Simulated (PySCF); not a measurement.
## Electronic structure of CH12OSi5Zn···CHF3 (SMILES [CH3][Zn][O][SiH]1[SiH2][SiH2][SiH2][SiH2]1.FC(F)F) in real space

Input

```
{"job": {"kind": "inter", "xc": "PBE0", "basis": "def2-SVP", "disp": "d3bj", "pairs": false}, "charge": 0, "multiplicity": 1, "parts": [{"atoms": "0-19", "charge": 0, "multiplicity": 1}, {"atoms": "20-24", "charge": 0, "multiplicity": 1}]}
Si    -0.203955     0.341553    -1.947876
Si     2.039756    -0.302909    -1.886887
Si     2.982784     0.561631     0.074719
Si     1.416312     2.012840     1.019916
Si    -0.635061     1.496822     0.031795
O     -1.353743     0.457464     1.031302
Zn    -2.345458    -1.027086     1.216697
C     -3.253448    -2.773712     1.462328
H     -0.505927     1.103724    -3.165858
H     -1.095246    -0.837126    -2.056625
H      2.214006    -1.761005    -1.962935
H      2.761735     0.179141    -3.072590
H      3.311375    -0.528256     1.008756
H      4.286997     1.196026    -0.159393
H      1.765012     3.405296     0.697297
H      1.447768     1.996403     2.492809
H     -1.577389     2.633423    -0.097054
H     -4.316252    -2.624860     1.606426
H     -3.118832    -3.447236     0.626335
H     -2.861053    -3.254932     2.350148
F     -1.815755     1.295291     4.833899
C     -2.383021     1.301087     3.636595
F     -2.867842     0.057602     3.414703
F     -3.417765     2.127493     3.664876
H     -1.670105     1.560777     2.839498
```

Launched as:

```sh
OMP_NUM_THREADS=1 python cluster_run.py task.json out
```

Geometry: GFN2-xTB.

Theory: PBE0-D3(BJ)/def2-SVP, SCF density, gas phase (PySCF).

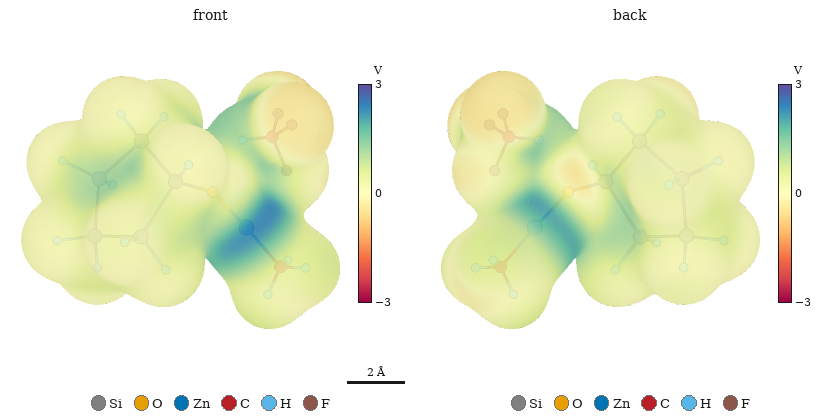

Figure 1. The electrostatic potential painted on the density surface at 0.002 e/bohr³, seen from the front and from behind; the colour scale runs from red (negative) to blue (positive).

### Where is the surface potential most negative and most positive?

The most negative region (about −0.4 V) lies over F21 and F24, the most positive (about +2.3 V) over Zn7.

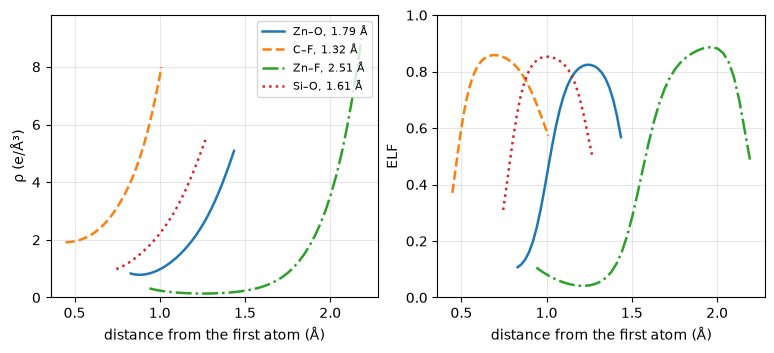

Figure 2. Electron density and ELF along straight lines between neighbouring atoms. The curves leave out the atomic cores.

### Compare the contacts.

Zn–O (1.79 Å): ρ at the midpoint is about 0.79 e/Å³; the ELF peaks at about 0.80 in the valence shell of O, 0.6 Å from its nucleus, and is about 0.15 at the midpoint.
C–F (1.32 Å): ρ is about 2.5 e/Å³ halfway; the ELF peaks at about 0.85 between the atoms, as expected for a shared but strongly polarised pair.
Zn7···F23 (2.51 Å): the density falls to about 0.14 e/Å³ on the way; the ELF dips to about 0.05 between them.
Si–O (1.61 Å): the density is about 1.2 e/Å³ at the midpoint; the ELF peaks at about 0.85 between the atoms (a short, strongly polar bond).

The PySCF run behind this (25 atoms in its input) took 2.1 min of wall time on one thread of Arm Neoverse V2, with a peak memory of 1.2 GiB. The host was shared with other jobs.
